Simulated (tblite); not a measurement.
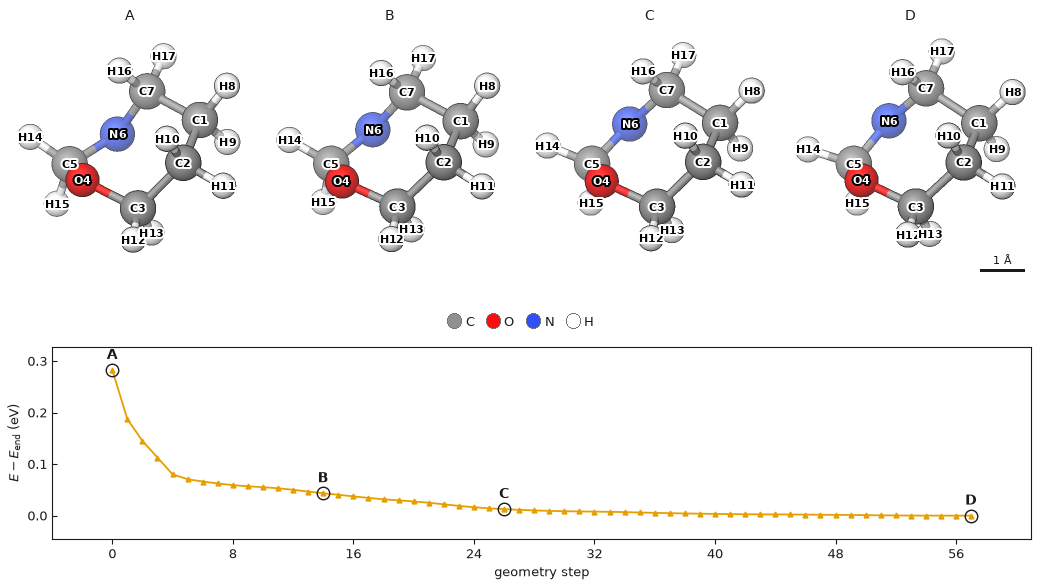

Frames of a relaxation of C5H10NO (multiplicity 2), marked on the history of the run. A ball-and-stick model, seen from a free direction.

Theory: GFN2-xTB geometry optimisation, gas phase in tblite 0.8.0. 

### What happens along the run?

The atom that moves furthest after the best rigid fit is H15 (0.49 Å). Largest moves by element: H 0.49 Å, N 0.37 Å, C 0.12 Å, O 0.05 Å. Among the contacts that change: C5–N6 1.455 → 1.393 Å, N6–C7 1.454 → 1.406 Å, C3–O4 1.440 → 1.412 Å, O4–C5 1.430 → 1.407 Å. Among the angles between lasting bonds that change: O4–C5–N6 113.5° → 120.3°, N6–C5–H15 111.6° → 106.8°, C2–C3–O4 108.8° → 113.4°. Groups turn about C5–N6 by about 30°. The energy falls by 0.283 eV in 57 geometry steps. Cost: 0.39 s on 1 thread of Intel(R) Xeon(R) Processor @ 2.70GHz, on a shared host. From step 0 to 14: H15 moves most (0.18 Å), energy −0.239 eV. From step 14 to 26: H atoms move most (0.18 Å), energy −0.031 eV. From step 26 to 57: H atoms move most (0.15 Å), energy −0.013 eV.

```json
{"step": "0", "E − E(0), eV": "0.0000"}
{"step": "1", "E − E(0), eV": "-0.0951"}
{"step": "2", "E − E(0), eV": "-0.1376"}
{"step": "3", "E − E(0), eV": "-0.1697"}
{"step": "4", "E − E(0), eV": "-0.2023"}
{"step": "5", "E − E(0), eV": "-0.2118"}
{"step": "6", "E − E(0), eV": "-0.2163"}
{"step": "7", "E − E(0), eV": "-0.2201"}
{"step": "8", "E − E(0), eV": "-0.2233"}
{"step": "9", "E − E(0), eV": "-0.2255"}
{"step": "10", "E − E(0), eV": "-0.2273"}
{"step": "12", "E − E(0), eV": "-0.2323"}
{"step": "15", "E − E(0), eV": "-0.2420"}
{"step": "17", "E − E(0), eV": "-0.2481"}
{"step": "20", "E − E(0), eV": "-0.2550"}
{"step": "22", "E − E(0), eV": "-0.2605"}
{"step": "25", "E − E(0), eV": "-0.2683"}
{"step": "27", "E − E(0), eV": "-0.2712"}
{"step": "30", "E − E(0), eV": "-0.2740"}
{"step": "32", "E − E(0), eV": "-0.2747"}
{"step": "35", "E − E(0), eV": "-0.2764"}
{"step": "37", "E − E(0), eV": "-0.2778"}
{"step": "40", "E − E(0), eV": "-0.2791"}
{"step": "42", "E − E(0), eV": "-0.2798"}
{"step": "45", "E − E(0), eV": "-0.2803"}
{"step": "47", "E − E(0), eV": "-0.2808"}
{"step": "50", "E − E(0), eV": "-0.2815"}
{"step": "52", "E − E(0), eV": "-0.2822"}
{"step": "55", "E − E(0), eV": "-0.2825"}
{"step": "57", "E − E(0), eV": "-0.2826"}
```
